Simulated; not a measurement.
# CoO: single point, phonons and relaxing cell and atoms, part 3 of 3

Aim: for CoO, 4 runs in a chain (single point, phonons and relaxing cell and atoms).

DFT PBE+U, scalar-relativistic, plane waves, PAW. Earlier steps stand in the parts before.

## Step 5: Phonons

It takes the final geometry of step 4: starting moments are set anew.

The input, input.yaml:

```yaml
crystal:
  lattice:
    - [2.1338211507, 2.1338211507, 4.2997206928]
    - [4.2997206928, 2.1338211507, 2.1338211507]
    - [2.1338211507, 4.2997206928, 2.1338211507]
  atoms:
    - { symbol: Co, position: [0.0, 0.0, 0.0], spin: 3.0 }
    - { symbol: Co, position: [0.5, 0.5, 0.5], spin: -3.0 }
    - { symbol: O, position: [0.25, 0.25, 0.25] }
    - { symbol: O, position: [0.75, 0.75, 0.75] }
magnetization:
  spin_polarized: true
scf:
  occupations: { method: gaussian, width: 0.02 }
output:
  populations: true
hamiltonian:
  hubbard: { sites: [{ species: Co, l: d, u_eff: 4.0 }] }
  xc: pbe
phonons:
  method: fd
  supercell: [1, 1, 1]
  rigid_motions: translations
  eigenvectors: true
kpoints:
  mp_grid: { grid: [6, 6, 6] }
```

Command:

```sh
dft run input.yaml --threads 4 --pin off --max-ram 8192MiB --backend cpu --events-out ev --progress --plain --runs-dir out
```

The program printed:

```text
Warning: RAYON_NUM_THREADS=4 ignored (pool sized by the plan → 4); use --threads N
Co: projections on atomic orbitals take those of the free atom [Ne] 3s2 3p6 3d7 4s2, of charge +0.00 (hamiltonian.pseudopotentials.projection_atoms); the dataset's partial waves leave at most 1.4e-6 of an orbital's norm unspanned inside its sphere
O: projections on atomic orbitals take those of the free atom [He] 2s2 2p4, of charge +0.00 (hamiltonian.pseudopotentials.projection_atoms); the dataset's partial waves leave at most 1.9e-8 of an orbital's norm unspanned inside its sphere
Engine: dft, x86_64-unknown-linux-gnu
Pseudopotentials: kind: paw
Pseudopotential: Co, paw, valence charge 17, recommended cutoff 420 eV (normal), Co.paw
Pseudopotential: O, paw, valence charge 6, recommended cutoff 420 eV (normal), O.paw
Functional definition: PBE
  parameter kappa = 0.804
  parameter beta = 0.06672455060314922
  exchange = pbe_x(kappa = kappa, mu = beta*pi^2/3)
  correlation = pbe_c(beta = beta)
Crystal: 4 atoms, lattice volume = 40.191 Å³
Basis set: ecut = 420 eV, 791 PW (Γ), exchange–correlation on 72×72×72 points (8 copies of the dense FFT grid, shifted against one another)
Bands: 32, of which v1, the nominal top of the filled ones, is band 23 counted from 1 (22 counted from 0)
Symmetry: 12 space group operations
Space group: R-3m (ITA 166), of the structure as read, at distance tolerance 3.4e-5 Å
Magnetic group: BNS 166.102 (UNI 1332), of the structure as read, at distance tolerance 3.4e-5 Å
k-points: 32 of 216
Non-local potential: Co, projectors of the file, l = 0: 3, l = 1: 2, l = 2: 3, l = 3: 1
Non-local potential: O, projectors of the file, l = 0: 2, l = 1: 2, l = 2: 1
PAW form: soft (Blöchl's): semilocal exchange-correlation on the pseudo side does not see the compensation charge
PAW one-centre angular grid: Co, 590 points (default); XC on 64 Gauss nodes
PAW one-centre angular grid: O, 110 points (default); XC on 64 Gauss nodes
Initial density: superposition of atomic densities (chi_scale 0.1, normalization cell, long waves kept (reshape's long-wave potential 0.00 eV rms))
Starting moments: Σ|m| = 6 μB on 2 of 4 sites
Starting magnetic order: antiferromagnet; a translation exchanges its spin sublattices: spin-degenerate at every k-point
Initial wavefunctions: pseudopotential atomic-orbital guess
Functional: x = pbe(κ = 0.804, μ = 0.2195149727645171), c = pbe(β = 0.06672455060314922)
SCF 1 converged in 14 iterations: F = -11380.556268 eV  dr2 = 9.97e-8
Initial density: handed on by an earlier stage of this run
Starting moments: Σ|m| = 6 μB on 2 of 4 sites; this step starts from the density that it was given
Initial wavefunctions: those handed on with the density
SCF 2 converged in 9 iterations: F = -11382.787715 eV  dr2 = 3.14e-10
Symmetry: 4 space group operations
k-points: 68 of 216
Initial density: read from a saved state, or passed on in memory by an earlier SCF of this step, an earlier step, the calling program or the single point that the run made first
Initial wavefunctions: those read from a saved state, or passed on in memory by an earlier step or the calling program
Stability of the state it starts from, as read at its close in the collinear treatment: not read negative (a value of 1 − χ₀K of 0.39, by a stability probe under the symmetry group of the SCF that read it); nothing settles its magnetic order
iter 1 solved again at ethr=1.66e-8 eV; its pass at ethr=3.10e-3 eV (dr2=7.62e-6 eV) is discarded
SCF iter   1: F=—  HF=-11382.787713 eV  |F-HF|=—  |Δ(HF+E_count)|=         —  Δρ=1.02e-6 (↑1.02e-6 ↓1.02e-6)  dr2=3.94e-10  dr2_m=1.86e-10  M=0.000 μB ∫|m|=5.549 μB  β_m=0.30  ethr=1.66e-8  ⟨swp⟩=3.3  Hψ=6893  notcnv=0
eigensolver tolerance schedule: the retry pair's looser diagonalisation over-reported the residual by 19348.44 of it (diagonalisation noise at 0.12 of the residual, at the tolerance the schedule requests for it); recorded, not acted on — ethr = c·dr2/N_el stays at c = 1.0e-1
preconditioner: auto → none  [insulator: Δε(μ)=2.290 eV  Ē_g=13.270 eV  σ=0.020 eV  W_gap=1.00  n_scr=16 (ndim 8)  ℏωp=32.1 eV  f_vac=0.000  D(μ)=0.00/eV (n_scr^D=0)  ε∞_Penn≈6.8]
SCF iter   2: F=—  HF=-11382.787715 eV  |F-HF|=—  |Δ(HF+E_count)|=   1.35e-6  Δρ=4.85e-7 (↑4.85e-7 ↓4.85e-7)  dr2=2.26e-11  dr2_m=7.55e-11  M=0.000 μB ∫|m|=5.549 μB  β_m=0.34  ethr=1.00e-12  ⟨swp⟩=3.5  Hψ=4658  notcnv=0
SCF iter   3: F=-11382.787715 eV  HF=-11382.787715 eV  |F-HF|=2.00e-11  |Δ(HF+E_count)|=  2.91e-11  Δρ=3.37e-7 (↑3.37e-7 ↓3.37e-7)  dr2=6.96e-12  dr2_m=3.84e-11  M=0.000 μB ∫|m|=5.549 μB  ethr=1.00e-12  ⟨swp⟩=3.0  Hψ=2616  notcnv=0
SCF 3 converged in 3 iterations: F = -11382.787715 eV  dr2 = 6.96e-12
Symmetry: 2 space group operations
k-points: 68 of 216 (time reversal used)
iter 1 solved again at ethr=6.06e-8 eV; its pass at ethr=3.10e-3 eV (dr2=2.79e-5 eV) is discarded
SCF iter   1: F=—  HF=-11382.787683 eV  |F-HF|=—  |Δ(HF+E_count)|=         —  Δρ=4.34e-4 (↑4.14e-4 ↓4.34e-4)  dr2=5.14e-5  dr2_m=4.15e-7  M=0.000 μB ∫|m|=5.549 μB  β_m=0.30  ethr=6.06e-8  ⟨swp⟩=3.0  Hψ=18993  notcnv=0  defer=404
preconditioner: auto → none  [insulator: Δε(μ)=2.290 eV  Ē_g=13.271 eV  σ=0.020 eV  W_gap=1.00  n_scr=16 (ndim 8)  ℏωp=32.1 eV  f_vac=0.000  D(μ)=0.00/eV (n_scr^D=0)  ε∞_Penn≈6.8]
SCF iter   2: F=—  HF=-11382.787685 eV  |F-HF|=—  |Δ(HF+E_count)|=   1.94e-6  Δρ=2.95e-4 (↑2.85e-4 ↓2.95e-4)  dr2=2.06e-5  dr2_m=2.22e-7  M=0.000 μB ∫|m|=5.549 μB  β_m=0.54  ethr=6.06e-8  ⟨swp⟩=1.3  Hψ=3989  notcnv=0  defer=404
SCF iter   3: F=—  HF=-11382.787689 eV  |F-HF|=—  |Δ(HF+E_count)|=   3.79e-6  Δρ=7.50e-5 (↑7.50e-5 ↓7.17e-5)  dr2=5.48e-6  dr2_m=3.70e-8  M=0.000 μB ∫|m|=5.549 μB  β_m=0.46  ethr=4.48e-8  ⟨swp⟩=2.1  Hψ=6222  notcnv=0  defer=404
SCF iter   4: F=—  HF=-11382.787692 eV  |F-HF|=—  |Δ(HF+E_count)|=   2.94e-6  Δρ=3.46e-5 (↑3.05e-5 ↓3.46e-5)  dr2=4.30e-7  dr2_m=2.62e-8  M=0.000 μB ∫|m|=5.549 μB  β_m=0.53  ethr=1.19e-8  ⟨swp⟩=2.0  Hψ=5349  notcnv=0  defer=404
SCF iter   5: F=—  HF=-11382.787691 eV  |F-HF|=—  |Δ(HF+E_count)|=   8.28e-7  Δρ=6.90e-6 (↑6.16e-6 ↓6.90e-6)  dr2=7.68e-9  dr2_m=1.98e-9  M=0.000 μB ∫|m|=5.549 μB  β_m=0.58  ethr=9.34e-10  ⟨swp⟩=2.3  Hψ=5463  notcnv=0  defer=404
[... 4 lines left out ...]
SCF 4 converged in 9 iterations: F = -11382.787691 eV  dr2 = 3.76e-12
[... 10 lines left out ...]
SCF 5 converged in 9 iterations: F = -11382.787691 eV  dr2 = 2.89e-12
[... 2 lines left out ...]
preconditioner: auto → none  [insulator: Δε(μ)=2.288 eV  Ē_g=13.271 eV  σ=0.020 eV  W_gap=1.00  n_scr=16 (ndim 8)  ℏωp=32.1 eV  f_vac=0.000  D(μ)=0.00/eV (n_scr^D=0)  ε∞_Penn≈6.8]
[... 14 lines left out ...]
SCF iter  16: F=—  HF=-11382.787696 eV  |F-HF|=—  |Δ(HF+E_count)|=  3.64e-10  Δρ=2.91e-7 (↑2.62e-7 ↓2.91e-7)  dr2=6.32e-11  dr2_m=4.57e-12  M=0.000 μB ∫|m|=5.549 μB  β_m=0.71  ethr=1.00e-12  ⟨swp⟩=2.0  Hψ=6948  notcnv=0  defer=525
SCF iter  17: F=-11382.787696 eV  HF=-11382.787696 eV  |F-HF|=3.64e-12  |Δ(HF+E_count)|=  7.82e-11  Δρ=1.20e-7 (↑1.16e-7 ↓1.20e-7)  dr2=5.74e-12  dr2_m=2.27e-12  M=0.000 μB ∫|m|=5.549 μB  ethr=1.00e-12  ⟨swp⟩=4.0  Hψ=19608  notcnv=0
SCF 6 converged in 17 iterations: F = -11382.787696 eV  dr2 = 5.74e-12
iter 1 solved again at ethr=3.12e-12 eV; its pass at ethr=3.10e-3 eV (dr2=1.43e-9 eV) is discarded
SCF iter   1: F=—  HF=-11382.787696 eV  |F-HF|=—  |Δ(HF+E_count)|=         —  Δρ=1.48e-6 (↑1.47e-6 ↓1.48e-6)  dr2=7.37e-10  dr2_m=3.02e-10  M=0.000 μB ∫|m|=5.549 μB  β_m=0.30  ethr=3.12e-12  ⟨swp⟩=2.7  Hψ=17263  notcnv=0  defer=522
preconditioner: auto → none  [insulator: Δε(μ)=2.288 eV  Ē_g=13.270 eV  σ=0.020 eV  W_gap=1.00  n_scr=16 (ndim 8)  ℏωp=32.1 eV  f_vac=0.000  D(μ)=0.00/eV (n_scr^D=0)  ε∞_Penn≈6.8]
SCF iter   2: F=—  HF=-11382.787696 eV  |F-HF|=—  |Δ(HF+E_count)|=  4.73e-11  Δρ=9.53e-7 (↑9.53e-7 ↓9.43e-7)  dr2=2.04e-10  dr2_m=1.92e-10  M=0.000 μB ∫|m|=5.549 μB  β_m=0.41  ethr=1.60e-12  ⟨swp⟩=2.0  Hψ=5371  notcnv=0  defer=522
SCF iter   3: F=—  HF=-11382.787696 eV  |F-HF|=—  |Δ(HF+E_count)|=  1.09e-10  Δρ=6.34e-7 (↑6.34e-7 ↓6.08e-7)  dr2=6.59e-11  dr2_m=8.25e-11  M=0.000 μB ∫|m|=5.549 μB  β_m=0.64  ethr=1.00e-12  ⟨swp⟩=1.3  Hψ=3945  notcnv=0  defer=522
SCF iter   4: F=—  HF=-11382.787696 eV  |F-HF|=—  |Δ(HF+E_count)|=  1.09e-10  Δρ=2.02e-7 (↑2.02e-7 ↓1.78e-7)  dr2=2.49e-11  dr2_m=2.96e-12  M=0.000 μB ∫|m|=5.549 μB  β_m=0.60  ethr=1.00e-12  ⟨swp⟩=1.7  Hψ=5106  notcnv=0  defer=522
SCF iter   5: F=—  HF=-11382.787696 eV  |F-HF|=—  |Δ(HF+E_count)|=  3.64e-12  Δρ=1.20e-7 (↑1.20e-7 ↓8.21e-8)  dr2=3.10e-12  dr2_m=1.78e-12  M=0.000 μB ∫|m|=5.549 μB  β_m=0.80  ethr=1.00e-12  ⟨swp⟩=4.0  Hψ=16808  notcnv=0
SCF iter   6: F=—  HF=-11382.787696 eV  |F-HF|=—  |Δ(HF+E_count)|=  1.46e-11  Δρ=1.57e-7 (↑1.57e-7 ↓1.51e-7)  dr2=2.53e-11  dr2_m=7.64e-13  M=0.000 μB ∫|m|=5.549 μB  β_m=0.61  ethr=1.00e-12  ⟨swp⟩=5.0  Hψ=15784  notcnv=0  recentre
SCF iter   7: F=-11382.787696 eV  HF=-11382.787696 eV  |F-HF|=0.00e0  |Δ(HF+E_count)|=  1.82e-12  Δρ=5.32e-8 (↑5.32e-8 ↓3.72e-8)  dr2=1.10e-12  dr2_m=3.03e-13  M=0.000 μB ∫|m|=5.549 μB  ethr=1.00e-12  ⟨swp⟩=4.0  Hψ=16640  notcnv=0
SCF 7 converged in 7 iterations: F = -11382.787696 eV  dr2 = 1.10e-12
SCF converged after 3 iterations
Magnetization: 0.0000 μB (23.0000 up, 23.0000 down)
Absolute magnetization: 5.5452 μB (∫|ρ↑−ρ↓|, with the PAW one-centre terms)
Spin contamination: 2.9225 ħ² per cell (⟨S²⟩ above its minimum at these occupations)
Per-site moments (μB) at R_I (Å): [(2.5700144815688537, 0.8901377711630037), (-2.5700144815688537, 0.8901377711630037), (-4.769971313873666e-16, 0.8901377711630037), (3.958039247222781e-16, 0.8901377711630037)]
Free energy (F): -11382.787715 eV
Harris-Foulkes:  -11382.787715 eV  (|F-HF|=2.00e-11)
Internal energy: -11382.787715 eV  (E = F + TS)
E sigma→0 (E₀):  -11382.787715 eV
Fermi energy:    13.046213 eV
--- Per-component energies (eV) ---
  E_band       = -668.797832
  E_kinetic    = 1231.701631
  E_local      = -6981.893705  (includes V_loc(G=0)·N_el)
  E_nonlocal   = 1029.010337
  E_hartree    = 2861.360971
  E_xc         = -456.788652
  E_vxc        = -586.862942  (∫ρ·V_xc dr)
  E_hubbard    = 1.230270  (on-site DFT+U / exact-exchange correction)
  E_vhub       = -26.676378  (the Hubbard potential's part of the band-sum identity)
  E_paw        = -3353.908850  (= ΣΔE_a)
  E_vpaw       = -1056.803394  (= ΣTr[D̂ρ^β])
  E_aug_tail   = 0.004840  (compensation charges beyond the density's cutoff)
  E_ewald      = -5713.504557
  E_smearing   = -0.000000  (= −TS)
  E_closure    = -0.000000  (closes the sum)
  Σ components = -11382.787715   (vs F -11382.787715, Δ=0.00e0)
--- Forces (eV/Å), atoms counted from 1 ---
  atom   1  Co     0.00000000     0.00000000     0.00000000
  atom   2  Co     0.00000000     0.00000000     0.00000000
  atom   3  O     -0.00000000    -0.00000000    -0.00000000
  atom   4  O      0.00000000     0.00000000     0.00000000
  max |Σ_I F_I| component: 2.27e-28 eV/Å
--- Band table (eV; the first three rows and the last of 64) ---
  k-point 0 ↑: bands = ["-83.9562", "-80.7223", "-47.7472", "-46.9607", "-46.9607", "-44.2532", "-43.9616", "-43.9616", "-6.2927", "-5.0734", "5.2036", "6.6703", "6.6703", "8.2931", "8.5915", "8.5915", "10.2408", "10.2408", "10.6443", "10.6443", "10.7031", "10.9412", "10.9412", "14.1913", "14.9803", "16.0835", "16.0835", "18.0992", "22.7242", "26.2719", "26.2719", "29.7023"]
  k-point 1 ↑: bands = ["-83.9558", "-80.7218", "-47.7465", "-46.9664", "-46.9622", "-44.2524", "-43.9681", "-43.9632", "-6.0513", "-5.0575", "5.5768", "6.6481", "6.7521", "7.9836", "8.3718", "8.4532", "9.3619", "9.6579", "10.0142", "10.6631", "10.6841", "11.2448", "11.3155", "14.9986", "15.4336", "16.0164", "16.1775", "19.5546", "22.3903", "24.6041", "26.8625", "26.9801"]
  k-point 2 ↑: bands = ["-83.9553", "-80.7208", "-47.7452", "-46.9776", "-46.9650", "-44.2507", "-43.9814", "-43.9665", "-5.5189", "-5.0171", "6.0387", "6.6822", "6.8292", "6.8623", "7.9675", "8.4458", "8.4561", "9.4953", "9.6540", "10.6734", "10.9423", "10.9644", "11.5253", "15.1265", "15.6717", "15.9244", "18.4694", "21.3840", "21.8695", "23.0854", "24.3501", "25.9020"]
  k-point 31 ↓: bands = ["-83.9563", "-80.7221", "-47.7471", "-46.9607", "-46.9607", "-44.2534", "-43.9615", "-43.9615", "-5.7403", "-5.7222", "6.1736", "6.7785", "6.7785", "7.9405", "8.6674", "8.6674", "9.1359", "9.6463", "9.6463", "10.2901", "10.2901", "11.8166", "11.8166", "14.7362", "15.8949", "15.8949", "16.8036", "17.0693", "24.5730", "24.9652", "28.3346", "28.3346"]
Occupation matrices written to <dir>
--- Phonons: 4 displaced members + reference (amplitude 0.0025 Å, Σ member SCF iterations 42) ---
  symmetry images taken by strict's conditions (phonons.symmetry_images: auto; settled by no image being taken that strict refuses)
  ASR residual: 6.838e-4 → 0.000e0 eV/Å²; symmetrization residual: 5.958e-5 eV/Å²
  largest component of a force at the reference: 1.8e-13 eV/Å
  ASR residual per site (eV/Å²): 6.84e-4 6.24e-4 1.52e-4 1.52e-4
  Γ frequencies (cm⁻¹): 0.00 0.00 0.00 177.91 177.91 251.99 251.99 271.01 288.16 332.42 332.42 494.51
  density of states and harmonic sums: on the 23×23×23 q-mesh, interpolated from the force constants of a 1×1×1 supercell (no non-analytic term)
  largest difference from the sums on the solved wave vectors: F 4.40e-1 eV, S 6.98e-4 and C_V 2.58e-4 eV/K
  zero-point energy: 0.181336 eV/cell   skipped modes (ω ≤ 0): 3   left out of the sums: 2.05e-5 of the cell's modes: C_V's classical limit lies that fraction below 3 k_B per atom; for a crystal, a wire or a layer, F and S can be off by more, and a phonons.interpolated_qmesh denser along its periods is the remedy for the sampling
--- Löwdin populations: 4 sites ---
  site symbol       q [e]    m [muB]
     0     Co     15.8078     2.6635
     1     Co     15.8078    -2.6635
     2      O      7.0658    -0.0000
     3      O      7.0658    -0.0000
  spilling = 0.005495 (of n_electrons = 46.000000)
```

It took 34 s on 4 threads of AMD EPYC 7R13 (Zen 3), shared host; peak memory 0.85 GiB.

The optical modes at Γ, the three translations left out (i: imaginary):

| cm⁻¹ | THz | modes |
| --- | --- | --- |
| 178 | 5.33 | 2 |
| 252 | 7.55 | 2 |
| 271 | 8.12 | 1 |
| 288 | 8.64 | 1 |
| 332 | 9.97 | 2 |
| 495 | 14.83 | 1 |

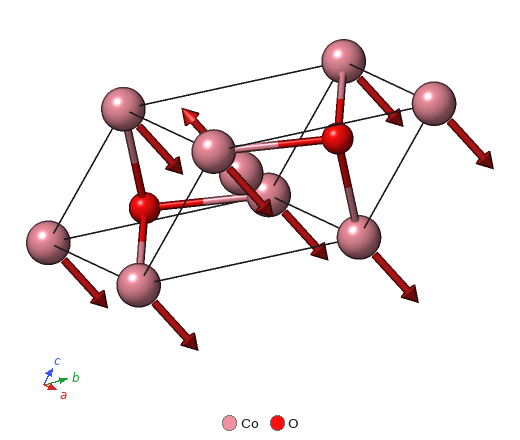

Displacements in the lowest optical mode (178 cm⁻¹), as red arrows in proportion to each atom's move. It is one member of a degenerate level, so its direction within the level is arbitrary.

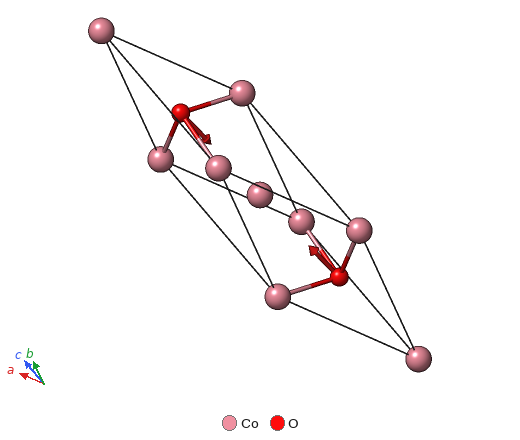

Displacements in the highest mode (495 cm⁻¹), as red arrows in proportion to each atom's move.

## Step 6: Results

This closing draws on all 3 parts.

| step | volume (Å³/atom) | pressure (GPa) | energy above the lowest (meV/atom) | gap on the mesh (eV) | moment (μB/cell) | largest site moment (μB) | time |
| --- | --- | --- | --- | --- | --- | --- | --- |
| 2 | 9.66 | 7.1 | 8.7 | 2.49 | 0.00 | 2.55 | 9.4 s |
| 4 | 10.05 | 0.0 | 0.0 | 2.29 | 0.00 | 2.57 | 17 s |

```
                                          quantity                                                                       value
               relaxed cell, step 4 (conventional)  a = 3.063 Å, b = 3.063 Å, c = 7.420 Å, α = 90.00°, β = 90.00°, γ = 120.00°
optical modes at Γ (without the LO field) (step 3)                                                             192 to 520 cm⁻¹
optical modes at Γ (without the LO field) (step 5)                                                             178 to 495 cm⁻¹
```

In words: All optical modes at Γ (step 3) are real, so no distortion that keeps the cell lowers the energy to second order; that says nothing of other wave vectors. These are transverse frequencies: in a polar insulator the field of longitudinal modes, left out here, lifts some of them. All optical modes at Γ (step 5) are real. The magnetic state reached may not be the lowest one.
